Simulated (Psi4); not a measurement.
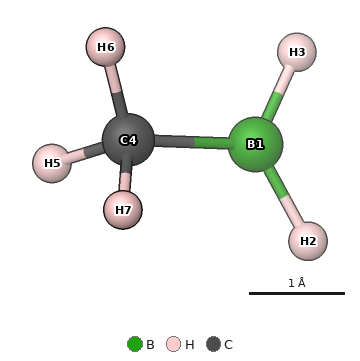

Figure 1. The input geometry (ball-and-stick view, seen at a tilt; atoms are numbered from 1 in the order of the input).

## Property calculation of CH5B (part 1 of 2)

The run: property calculation of CH5B, SMILES [H]B([H])C. Method and program: OMP2/pcSseg-1, RHF (Psi4 1.11).

The geometry comes from this level: GFN2-xTB.

Input (ch5b.in)
```
memory 1600 mb

molecule m {
  0 1
  B
  H 1 1.170104
  H 1 1.170017 2 119.35786
  C 1 1.564883 3 120.56625 2 -177.75211
  H 4 1.092553 1 107.02663 3 93.3798
  H 4 1.087447 5 106.36746 1 122.80718
  H 4 1.088161 6 108.63147 5 -113.50737
  symmetry c1
  no_reorient
  no_com
}

set globals {
  reference rhf
  freeze_core true
  mp2_type df
  scf_type df
}

e_tot, wfn = energy("omp2/pcSseg-1", return_wfn=True)
oeprop(wfn, "DIPOLE", "NO_OCCUPATIONS", "QUADRUPOLE", "MULLIKEN_CHARGES", title="OMP2")
print_variables()
```

Hardware: 1 thread of Intel Xeon (Granite Rapids), 192 GiB of memory available, shared host.

Launch command:
```bash
psi4 ch5b.in ch5b.out -n 1
```

The program's output
```
Psi4 1.11 release

    For method 'OMP2', SCF Algorithm Type (re)set to DISK_DF.

   => Loading Basis Set <=

    Name: PCSSEG-1
    Role: ORBITAL
    Keyword: BASIS

         ---------------------------------------------------------
                                   SCF
                              RHF Reference
                        1 Threads,   1525 MiB Core
         ---------------------------------------------------------

  ==> Geometry <==

    Molecular point group: c1
    Full point group: C1

    Geometry (in Angstrom), charge = 0, multiplicity = 1:

       Center              X                  Y                   Z               Mass
    ------------   -----------------  -----------------  -----------------  -----------------
         B           -0.034790408208     0.726353460718     0.419082564957    11.009305360000
         H           -0.034790408208     0.726353460718     1.589186564957     1.007825032230
         H           -0.034790408208     1.746110590144    -0.154533314593     1.007825032230
         C            0.018059845326    -0.627329075304    -0.364249577917    12.000000000000
         H            1.069681402789    -0.914892139888    -0.435465036746     1.007825032230
         H           -0.354444775365    -0.572661836992    -1.384442098194     1.007825032230
         H           -0.480646927190    -1.449969116671     0.144326158142     1.007825032230

  Running in c1 symmetry.

  Rotational constants: A =      3.27928  B =      0.71524  C =      0.65622 [cm^-1]
  Rotational constants: A =  98310.27478  B =  21442.32415  C =  19672.97310 [MHz]
  Nuclear repulsion =   31.931008171510545

  Charge       = 0
  Multiplicity = 1
  Electrons    = 16
  Nalpha       = 8
  Nbeta        = 8

  ==> Algorithm <==

  SCF Algorithm Type is DISK_DF.
  DIIS enabled.
  MOM disabled.
  Fractional occupation disabled.
  Guess Type is SAD.
  Energy threshold   = 1.00e-08
  Density threshold  = 1.00e-08
  Integral threshold = 1.00e-12

  ==> Primary Basis <==

  Basis Set: PCSSEG-1
    Blend: PCSSEG-1
    Number of shells: 29
    Number of basis functions: 59
    Number of Cartesian functions: 61
    Spherical Harmonics?: true
    Max angular momentum: 2

   => Loading Basis Set <=

    Name: (PCSSEG-1 AUX)
    Role: JKFIT
    Keyword: DF_BASIS_SCF

  ==> Integral Setup <==

  ==> DiskDFJK: Density-Fitted J/K Matrices <==

    J tasked:                  Yes
    K tasked:                  Yes
    wK tasked:                  No
    Integrals threads:           1
    Memory [MiB]:             1144
    Algorithm:                Core
    Integral Cache:           SAVE
    Schwarz Cutoff:          1E-12
    Fitting Condition:       1E-10

   => Auxiliary Basis Set <=

  Basis Set: (PCSSEG-1 AUX)
    Blend: DEF2-UNIVERSAL-JKFIT
    Number of shells: 80
    Number of basis functions: 240
    Number of Cartesian functions: 278
    Spherical Harmonics?: true
    Max angular momentum: 4

  Minimum eigenvalue in the overlap matrix is 1.0736112180E-02.
  Reciprocal condition number of the overlap matrix is 1.9387136110E-03.
    Using symmetric orthogonalization.

  ==> Pre-Iterations <==

  SCF Guess: Superposition of Atomic Densities via on-the-fly atomic UHF (no occupation information).

   -------------------------
    Irrep   Nso     Nmo
   -------------------------
     A         59      59
   -------------------------
    Total      59      59
   -------------------------

  ==> Iterations <==

                           Total Energy        Delta E     RMS |[F,P]|

   @DF-RHF iter SAD:   -64.63743815399371   -6.46374e+01   0.00000e+00
   @DF-RHF iter   1:   -65.35552937689282   -7.18091e-01   5.87008e-03 ADIIS/DIIS
   @DF-RHF iter   2:   -65.41881098253822   -6.32816e-02   2.36119e-03 ADIIS/DIIS
   @DF-RHF iter   3:   -65.42926626741168   -1.04553e-02   4.38222e-04 ADIIS/DIIS
   @DF-RHF iter   4:   -65.43012857807136   -8.62311e-04   7.92795e-05 DIIS
   @DF-RHF iter   5:   -65.43015479865943   -2.62206e-05   2.05267e-05 DIIS
   @DF-RHF iter   6:   -65.43015694870891   -2.15005e-06   3.04877e-06 DIIS
   @DF-RHF iter   7:   -65.43015699657857   -4.78697e-08   5.97432e-07 DIIS
   @DF-RHF iter   8:   -65.43015699872714   -2.14857e-09   1.42477e-07 DIIS
   @DF-RHF iter   9:   -65.43015699888144   -1.54301e-10   4.18088e-08 DIIS
   @DF-RHF iter  10:   -65.43015699889705   -1.56035e-11   1.38289e-08 DIIS
   @DF-RHF iter  11:   -65.43015699889897   -1.91847e-12   2.37408e-09 DIIS
  Energy and wave function converged.

  ==> Post-Iterations <==

    Orbital Energies [Eh]
    ---------------------

    Doubly Occupied:

       1A    -11.190617     2A     -7.590049     3A     -0.951065
       4A     -0.672881     5A     -0.571653     6A     -0.547793
       7A     -0.475635     8A     -0.467258

    Virtual:

       9A      0.086486    10A      0.174986    11A      0.222789
      12A      0.229008    13A      0.250813    14A      0.268299
      15A      0.298883    16A      0.364728    17A      0.459421
      18A      0.485913    19A      0.509908    20A      0.606543
      21A      0.709711    22A      0.821140    23A      0.829815
      24A      0.854670    25A      0.889589    26A      0.934806
      27A      0.956570    28A      1.273131    29A      1.495218
      30A      1.566859    31A      1.632467    32A      1.762896
      33A      1.909059    34A      1.927649    35A      1.975973
      36A      2.214060    37A      2.217783    38A      2.241106
      39A      2.244450    40A      2.345151    41A      2.366710
      42A      2.555473    43A      2.599324    44A      2.620409
      45A      2.634563    46A      2.733667    47A      2.799965
      48A      2.809493    49A      3.015273    50A      3.084193
      51A      3.087427    52A      3.393675    53A      3.435009
      54A      3.455137    55A      3.557532    56A      3.818196
      57A      4.492469    58A      4.772082    59A      4.800963

    Final Occupation by Irrep:
              A
    DOCC [     8 ]
    NA   [     8 ]
    NB   [     8 ]

  @DF-RHF Final Energy:   -65.43015699889897

   => Energetics <=

    Nuclear Repulsion Energy =             31.9310081715105447
    One-Electron Energy =                -149.7884276991136971
    Two-Electron Energy =                  52.4272625287041905
    Total Energy =                        -65.4301569988989655

Computation Completed

Properties will be evaluated at   0.000000,   0.000000,   0.000000 [a0]

Properties computed using the SCF density matrix

 Multipole Moments:

 ------------------------------------------------------------------------------------
     Multipole            Electronic (a.u.)      Nuclear  (a.u.)        Total (a.u.)
 ------------------------------------------------------------------------------------

 L = 1.  Multiply by 2.5417464519 to convert [e a0] to [Debye]
 Dipole X            :         -0.1545223            0.1878689            0.0333465
 Dipole Y            :          0.9990847           -1.1286695           -0.1295848
 Dipole Z            :          0.5585649           -0.6255227           -0.0669579
 Magnitude           :                                                    0.1496248

 ------------------------------------------------------------------------------------

	total time  =          1 seconds =       0.02 minutes
  Constructing Basis Sets for DFOCC...

   => Loading Basis Set <=

    Name: (PCSSEG-1 AUX)
    Role: JKFIT
    Keyword: DF_BASIS_SCF

   => Loading Basis Set <=

    Name: (PCSSEG-1 AUX)
    Role: RIFIT
    Keyword: DF_BASIS_CC

  Module DFOCC Options:
  ----------------------------------------------------------------------------
  ACTIVE                        => (empty)
  BASIS_RELATIVISTIC            => (empty)
  BENCH                         => (empty)
  CC_DIIS_MAX_VECS              => (empty)
  CC_DIIS_MIN_VECS              => (empty)
  CC_LAMBDA                     => (empty)
  CC_MAXITER                    => (empty)
  CC_TYPE                       => (empty)
  CHOLESKY                      => FALSE           !
  CHOLESKY_TOLERANCE            => (empty)
  CI_TYPE                       => (empty)
  COMPUT_S2                     => (empty)
  CUBEPROP_BASIS_FUNCTIONS      => (empty)
  CUBEPROP_FILEPATH             => (empty)
  CUBEPROP_ISOCONTOUR_THRESHOLD => (empty)
  CUBEPROP_ORBITALS             => (empty)
  CUBEPROP_TASKS                => (empty)
  CUBIC_BASIS_TOLERANCE         => (empty)
  CUBIC_BLOCK_MAX_POINTS        => (empty)
  CUBIC_GRID_OVERAGE            => (empty)
  CUBIC_GRID_SPACING            => (empty)
  CUTOFF                        => (empty)
  DDX                           => (empty)
  DEBUG                         => (empty)
  DERTYPE                       => (empty)
  DF_BASIS_CC                   => (empty)
  DIE_IF_NOT_CONVERGED          => (empty)
  DKH_ORDER                     => (empty)
  DOCC                          => (empty)
  DO_DIIS                       => (empty)
  DO_LEVEL_SHIFT                => (empty)
  DO_SCS                        => FALSE           !
  DO_SOS                        => FALSE           !
  E3_SCALE                      => (empty)
  EKT_IP                        => (empty)
  EXTERNAL_POTENTIAL_SYMMETRY   => (empty)
  E_CONVERGENCE                 => 1e-06           !
  FREEZE_CORE                   => TRUE            !
  FREEZE_CORE_POLICY            => (empty)
  FROZEN_DOCC                   => (empty)
  FROZEN_UOCC                   => (empty)
  HESS_TYPE                     => (empty)
  INTEGRAL_CUTOFF               => (empty)
  INTEGRAL_PACKAGE              => (empty)
  LEVEL_SHIFT                   => (empty)
  LINEQ_SOLVER                  => (empty)
  LITERAL_CFOUR                 => (empty)
  LS_THC_BASIS_TOLERANCE        => (empty)
  LS_THC_DF                     => (empty)
  LS_THC_PRUNING_SCHEME         => (empty)
  LS_THC_RADIAL_POINTS          => (empty)
  LS_THC_SPHERICAL_POINTS       => (empty)
  LS_THC_S_EPSILON              => (empty)
  LS_THC_WEIGHTS_TOLERANCE      => (empty)
  MAT_NUM_COLUMN_PRINT          => (empty)
  MAX_MOGRAD_CONVERGENCE        => (empty)
  MAX_RADIAL_MOMENT             => (empty)
  MBIS_D_CONVERGENCE            => (empty)
  MBIS_MAXITER                  => (empty)
  MBIS_PRUNING_SCHEME           => (empty)
  MBIS_RADIAL_POINTS            => (empty)
  MBIS_SPHERICAL_POINTS         => (empty)
  MOLDEN_WITH_VIRTUAL           => (empty)
  MOLDEN_WRITE                  => (empty)
  MO_DIIS_NUM_VECS              => (empty)
  MO_MAXITER                    => (empty)
  MO_STEP_MAX                   => (empty)
  MP2_AMP_TYPE                  => (empty)
  MP2_OS_SCALE                  => (empty)
  MP2_SOS_SCALE                 => (empty)
  MP2_SOS_SCALE2                => (empty)
  MP2_SS_SCALE                  => (empty)
  MP2_TYPE                      => DF              !
  MP_TYPE                       => (empty)
  NAT_ORBS                      => FALSE           !
  NUM_FROZEN_DOCC               => (empty)
  NUM_FROZEN_UOCC               => (empty)
  NUM_GPUS                      => (empty)
  OCC_ORBS_PRINT                => (empty)
  OEPROP                        => (empty)
  OO_SCALE                      => (empty)
  OPT_METHOD                    => (empty)
  ORBITAL_OPTIMIZER_PACKAGE     => (empty)
  ORB_OPT                       => TRUE            !
  ORB_RESP_SOLVER               => (empty)
  ORTH_TYPE                     => (empty)
  PARENT_SYMMETRY               => (empty)
  PCG_BETA_TYPE                 => (empty)
  PCG_CONVERGENCE               => (empty)
  PCG_MAXITER                   => (empty)
  PCM                           => (empty)
  PE                            => (empty)
  PPL_TYPE                      => (empty)
  PRINT                         => (empty)
  PRINT_NOONS                   => (empty)
  PROPERTIES                    => (empty)
  PROPERTIES_ORIGIN             => (empty)
  PUREAM                        => (empty)
  QCHF                          => (empty)
  QC_MODULE                     => (empty)
  RAS1                          => (empty)
  RAS2                          => (empty)
```

Time and hardware: the Psi4 run behind this (7 atoms in its input) needed 3 s of wall time on one thread of Intel Xeon 6975P-C (Granite Rapids). The machine was shared, so the time is rough.
